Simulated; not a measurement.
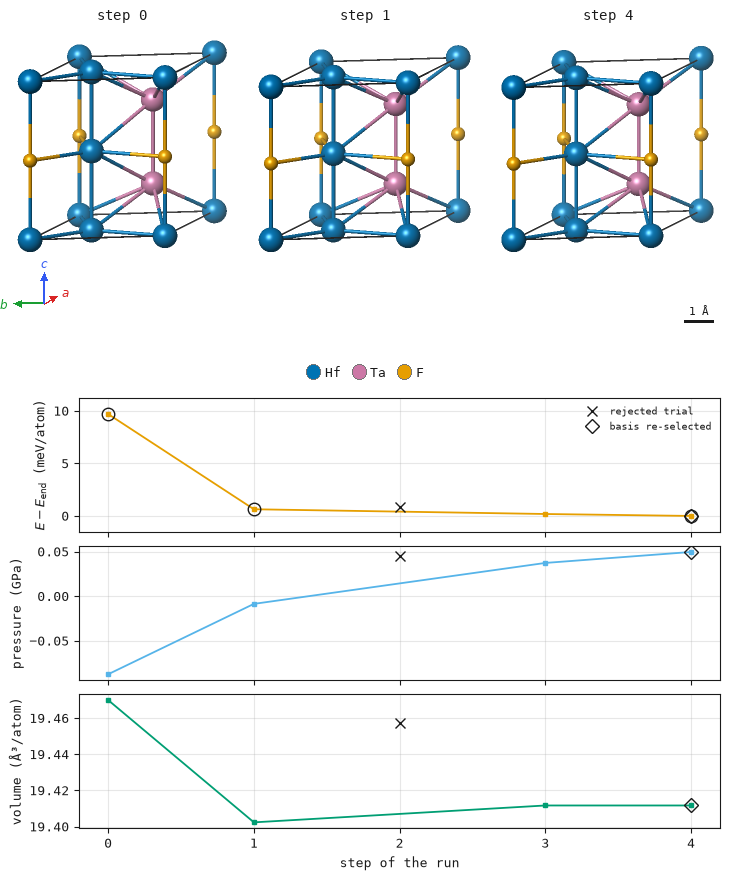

Frames of a relaxation of crystalline Hf3Ta2F (a generated structure, set up in P-6m2) (coarse preliminary run), marked on the history of the run. A ball-and-stick model of the cell of the calculation, seen from a free direction.

Theory: DFT PBE, scalar-relativistic, plane waves, PAW. Set-up: plane-wave cutoff 420 eV; k-point mesh 6 × 6 × 4; occupations gaussian; smearing width 0.1 eV; no spin polarisation; cell and atoms relaxed; force threshold 0.04 eV/Å; at most 70 steps.

### What happens along the run?

The largest moves relative to the cell, 0.021 Å, are those of Ta atoms. Hf and F stay in place. Cell: a = b 4.851 → 4.937 Å (+1.8 %), c 5.733 → 5.519 Å (−3.7 %). Volume −0.3 %. Some distances before and after: Ta–Ta 3.043 → 2.887 Å, F–Hf 2.866 → 2.759 Å, Hf–Hf 2.866 → 2.759 Å, Ta–Ta 2.690 → 2.632 Å. The space group stays P-6m2 (No. 187). The energy falls by 9.7 meV per atom in 2 accepted moves (4 points after the start). The largest force component goes from 0.022 to 0.021 eV/Å. Pressure: −0.09 GPa at the start and 0.05 GPa at the end. The line search rejected the trial step at point 2 of the run, counted from 0. At 1 point the geometry stayed and the basis and grid were re-selected for the new cell (energy shift of 0.2 meV per atom at most each time). Energy changes below include the shifts from bases selected anew. From step 0 to 1: Ta atoms move most (0.03 Å), volume −0.3 %, energy −9.1 meV per atom. From step 1 to 4: energy −0.6 meV per atom.

The PBE cell relaxation behind this (6 atoms in its input) took 1.8 min on one thread of Arm Neoverse V1, with a peak memory of 0.44 GiB. The command was `dft run input.yaml --threads 1 --pin off --max-ram 2560MiB --backend cpu --events-out ev --progress --plain --runs-dir out`. The host was shared with other jobs. The program was a development build.
